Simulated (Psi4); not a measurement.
**Single-point calculation, with input and output: AsH3**

AsH3, SMILES [H][As]([H])[H], computed with HF/aug-cc-pV(T+d)Z, RHF, sfX2C (Psi4 1.11).

The geometry comes from this level: GFN2-xTB.

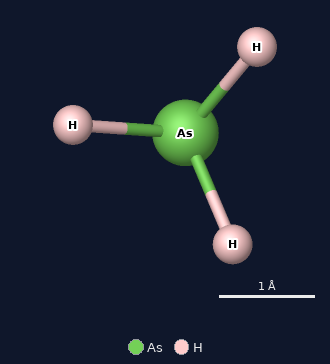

The structure (ball-and-stick view, seen on its broad side).

Input (ash3.json)
```
{
  "schema_name": "qcschema_input",
  "schema_version": 1,
  "molecule": {
    "schema_name": "qcschema_molecule",
    "schema_version": 2,
    "symbols": ["As", "H", "H", "H"],
    "geometry": [-0.0082581, 0.01046908, 1.23960365, 2.29888963, -0.05612487, -0.39296855, -1.10129459, 2.0051506, -0.43905897, -1.18933693, -1.95951371, -0.40757613],
    "molecular_charge": 0,
    "molecular_multiplicity": 1,
    "fix_symmetry": "c1"
  },
  "driver": "energy",
  "model": {
    "method": "hf",
    "basis": "aug-cc-pV(T+d)Z"
  },
  "keywords": {
    "reference": "rhf",
    "scf_type": "pk",
    "relativistic": "x2c"
  }
}
```

Launched with:
```bash
psi4 --qcschema ash3.json -n 1 --memory 1600MB
```

What the program printed
```
Psi4 1.11 release

Relativistic analytic gradients are not implemented yet, re-routing to finite differences.

   => Loading Basis Set <=

    Name: AUG-CC-PV(T+D)Z
    Role: ORBITAL
    Keyword: BASIS

         ---------------------------------------------------------
                                   SCF
                              RHF Reference
                        1 Threads,   1525 MiB Core
         ---------------------------------------------------------

  ==> Geometry <==

    Molecular point group: c1
    Full point group: C1

    Geometry (in Bohr), charge = 0, multiplicity = 1:

       Center              X                  Y                   Z               Mass
    ------------   -----------------  -----------------  -----------------  -----------------
         AS          -0.000427107062     0.000541702658     0.064112000610    74.921594570000
         H            2.306720622938    -0.066052247342    -1.568460199390     1.007825032230
         H           -1.093463597062     1.995223222658    -1.614550619390     1.007825032230
         H           -1.181505937062    -1.969441087342    -1.583067779390     1.007825032230

  Running in c1 symmetry.

  Rotational constants: A =      3.79597  B =      3.78518  C =      3.78198 [cm^-1]
  Rotational constants: A = 113800.44096  B = 113476.70672  C = 113380.87964 [MHz]
  Nuclear repulsion =   35.776758224529289

  Charge       = 0
  Multiplicity = 1
  Electrons    = 36
  Nalpha       = 18
  Nbeta        = 18

  ==> Algorithm <==

  SCF Algorithm Type is PK.
  DIIS enabled.
  MOM disabled.
  Fractional occupation disabled.
  Guess Type is SAD.
  Energy threshold   = 1.00e-06
  Density threshold  = 1.00e-06
  Integral threshold = 1.00e-12

  ==> Primary Basis <==

  Basis Set: AUG-CC-PV(T+D)Z
    Blend: AUG-CC-PV(T+D)Z
    Number of shells: 46
    Number of basis functions: 128
    Number of Cartesian functions: 144
    Spherical Harmonics?: true
    Max angular momentum: 3

   => Loading Basis Set <=

    Name: (AUG-CC-PV(T+D)Z AUX)
    Role: DECON
    Keyword: BASIS_RELATIVISTIC

  ==> Integral Setup <==

  Using in-core PK algorithm.
   Calculation information:
      Number of atoms:                   4
      Number of AO shells:              46
      Number of primitives:            156
      Number of atomic orbitals:       144
      Number of basis functions:       128

      Integral cutoff                 1.00e-12
      Number of threads:                 1

  Performing in-core PK
  Using 68169792 doubles for integral storage.
  We computed 584821 shell quartets total.
  Whereas there are 584821 unique shell quartets.

  ==> DiskJK: Disk-Based J/K Matrices <==

    J tasked:                  Yes
    K tasked:                  Yes
    wK tasked:                  No
    Memory [MiB]:             1144
    Schwarz Cutoff:          1E-12

 OEINTS: Using relativistic (X2C) overlap, kinetic, and potential integrals.
         ------------------------------------------------------------
         Spin-Free X2C Integrals at the One-Electron Level (SFX2C-1e)
         ------------------------------------------------------------

  ==> X2C Options <==

    Computational Basis: AUG-CC-PV(T+D)Z
    X2C Basis: (AUG-CC-PV(T+D)Z AUX)
    The X2C Hamiltonian will be computed in the X2C Basis

    Comparing only 128 out of 202 elements of H_Dirac

    The 1-norm of |H_X2C - H_Dirac| is: 474.435184516451

    WARNING: The X2C and Dirac Hamiltonians have substatially different eigenvalues!
             This is probably caused by the recontraction of the basis set.

  Minimum eigenvalue in the overlap matrix is 1.4968643269E-04.
  Reciprocal condition number of the overlap matrix is 1.8424028305E-05.
    Using symmetric orthogonalization.

  ==> Pre-Iterations <==

  SCF Guess: Superposition of Atomic Densities via on-the-fly atomic UHF (no occupation information).

   -------------------------
    Irrep   Nso     Nmo
   -------------------------
     A        128     128
   -------------------------
    Total     128     128
   -------------------------

  ==> Iterations <==

                        Total Energy        Delta E     RMS |[F,P]|

   @RHF iter SAD: -2251.58995283960894   -2.25159e+03   0.00000e+00
   @RHF iter   1: -2254.52231146621671   -2.93236e+00   1.50394e-02 DIIS/ADIIS
   @RHF iter   2: -2255.14905651342815   -6.26745e-01   9.87060e-03 DIIS/ADIIS
   @RHF iter   3: -2255.43059234173597   -2.81536e-01   5.10542e-04 DIIS/ADIIS
   @RHF iter   4: -2255.43327277218896   -2.68043e-03   1.23974e-04 DIIS/ADIIS
   @RHF iter   5: -2255.43361181478758   -3.39043e-04   3.07219e-05 DIIS
   @RHF iter   6: -2255.43364177917556   -2.99644e-05   5.44786e-06 DIIS
   @RHF iter   7: -2255.43364237382411   -5.94649e-07   7.20103e-07 DIIS
  Energy and wave function converged.

  ==> Post-Iterations <==

    Orbital Energies [Eh]
    ---------------------

    Doubly Occupied:

       1A   -437.787799     2A    -57.624409     3A    -50.687281
       4A    -50.687280     5A    -50.686527     6A     -8.223590
       7A     -5.935659     8A     -5.935658     9A     -5.932056
      10A     -2.067925    11A     -2.067919    12A     -2.063696
      13A     -2.063693    14A     -2.060702    15A     -0.847561
      16A     -0.492470    17A     -0.491820    18A     -0.390334

    Virtual:

      19A      0.027754    20A      0.057242    21A      0.057290
      22A      0.068463    23A      0.074774    24A      0.074850
      25A      0.128992    26A      0.159464    27A      0.159660
      28A      0.181310    29A      0.182087    30A      0.182135
      31A      0.254455    32A      0.254517    33A      0.272040
      34A      0.292734    35A      0.292848    36A      0.296863
      37A      0.316961    38A      0.317247    39A      0.335200
      40A      0.362664    41A      0.402227    42A      0.402396
      43A      0.510316    44A      0.510561    45A      0.529200
      46A      0.565484    47A      0.565660    48A      0.591893
      49A      0.636404    50A      0.647659    51A      0.678191
      52A      0.678198    53A      0.715035    54A      0.715286
      55A      0.740698    56A      0.759530    57A      0.759707
      58A      0.817296    59A      0.898294    60A      0.916560
      61A      0.916692    62A      0.972035    63A      0.998155
      64A      1.006726    65A      1.007537    66A      1.059662
      67A      1.060135    68A      1.149294    69A      1.149488
      70A      1.155322    71A      1.177499    72A      1.177863
      73A      1.238886    74A      1.239635    75A      1.246335
      76A      1.296366    77A      1.481288    78A      1.485214
      79A      1.486593    80A      1.546136    81A      1.546395
      82A      1.599170    83A      1.599468    84A      1.627584
      85A      1.728730    86A      1.789442    87A      1.789483
      88A      1.801141    89A      1.931020    90A      1.950006
      91A      1.950727    92A      1.960750    93A      2.047538
      94A      2.096900    95A      2.098648    96A      2.306514
      97A      2.421908    98A      2.422268    99A      2.507000
     100A      2.507884   101A      3.105479   102A      3.522788
     103A      3.523090   104A      3.909592   105A      3.909678
     106A      3.915095   107A      3.968466   108A      3.968511
     109A      4.043568   110A      4.060834   111A      4.061847
     112A      4.121787   113A      4.319458   114A      4.345343
     115A      4.433178   116A      4.433691   117A      4.501007
     118A      4.524876   119A      4.526429   120A      4.539753
     121A      4.602654   122A      4.602857   123A      4.722302
     124A      4.775606   125A      4.775815   126A      5.302838
     127A      5.303186   128A      6.389399

    Final Occupation by Irrep:
              A
    DOCC [    18 ]
    NA   [    18 ]
    NB   [    18 ]

  @RHF Final Energy: -2255.43364237382411

   => Energetics <=

    Nuclear Repulsion Energy =             35.7767582245292886
    One-Electron Energy =               -3210.3285596690457169
    Two-Electron Energy =                 919.1181590706921725
    Total Energy =                      -2255.4336423738241137

Computation Completed

Properties will be evaluated at   0.000000,   0.000000,   0.000000 [a0]

Properties computed using the SCF density matrix

 Multipole Moments:

 ------------------------------------------------------------------------------------
     Multipole            Electronic (a.u.)      Nuclear  (a.u.)        Total (a.u.)
 ------------------------------------------------------------------------------------

 L = 1.  Multiply by 2.5417464519 to convert [e a0] to [Debye]
 Dipole X            :         -0.0160332            0.0176566            0.0016234
 Dipole Y            :          0.0215827           -0.0223939           -0.0008112
 Dipole Z            :          2.5431506           -2.6503826           -0.1072320
 Magnitude           :                                                    0.1072473

 ------------------------------------------------------------------------------------

	total time  =         20 seconds =       0.33 minutes

    Psi4 run time: 0:00:20.63
```

File result.json
```
{
 "driver": "energy",
 "model": {
  "method": "hf",
  "basis": "aug-cc-pV(T+d)Z"
 },
 "success": true,
 "return_result": -2255.433642373824,
 "properties": {
  "calcinfo_nbasis": 128,
  "calcinfo_nmo": 128,
  "calcinfo_nalpha": 18,
  "calcinfo_nbeta": 18,
  "calcinfo_natom": 4,
  "nuclear_repulsion_energy": 35.77675822452929,
  "return_energy": -2255.433642373824,
  "scf_one_electron_energy": -3210.3285596690457,
  "scf_two_electron_energy": 919.1181590706922,
  "scf_dipole_moment": [0.0016233584831299996, -0.0008112099566470188, -0.10723198776241993],
  "scf_total_energy": -2255.433642373824,
  "scf_iterations": 7
 }
}
```

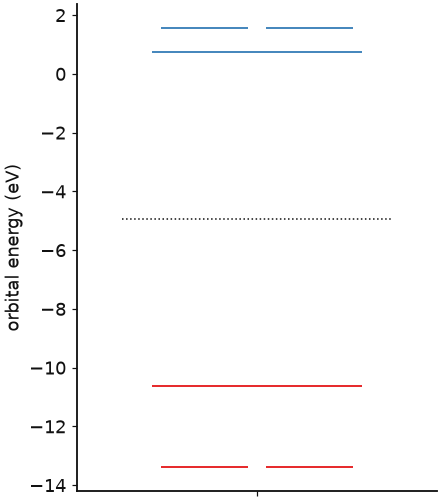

Orbital energies near the frontier; the dotted line parts filled from empty levels, and levels within 0.02 eV of each other stand side by side. Highest filled −10.62 eV, lowest empty 0.76 eV, 11.38 eV apart.

Key numbers

- outcome: converged
- total energy: −2255.433642 hartree
- basis functions: 128
- HOMO: −10.62 eV
- LUMO: 0.76 eV
- dipole moment: 0.27 D
- hardware: 1 thread of Intel Xeon (Sapphire Rapids), 192 GiB of memory available, shared host
- wall time: 23 s
- peak memory: 1.5 GiB
